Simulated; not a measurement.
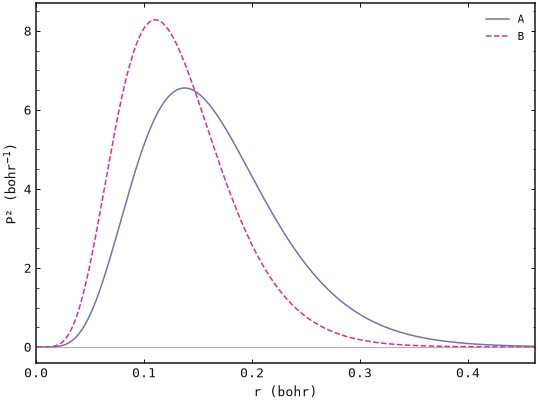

Two nuclei with the same 31 electrons, [Ar] 3d10 4s2 4p1 (high spin), were computed: Am⁶⁴⁺; Au⁴⁸⁺. Method: non-relativistic Kohn-Sham, PBE, spin-polarised, spherical densities, point nucleus; computed with the in-house radial solver.

The plot shows P² of the 3d down orbital in both runs.

### Which curve belongs to which run?

A is Au⁴⁸⁺ (⟨r⟩ = 0.165 bohr, eigenvalue −4601 eV); B is Am⁶⁴⁺ (⟨r⟩ = 0.132 bohr, eigenvalue −7690 eV). The larger nuclear charge pulls the orbital in.

Time and hardware: of two timed runs behind this, the shorter took 0.15 s of wall time and the longer 0.16 s, on one thread (processor not recorded).
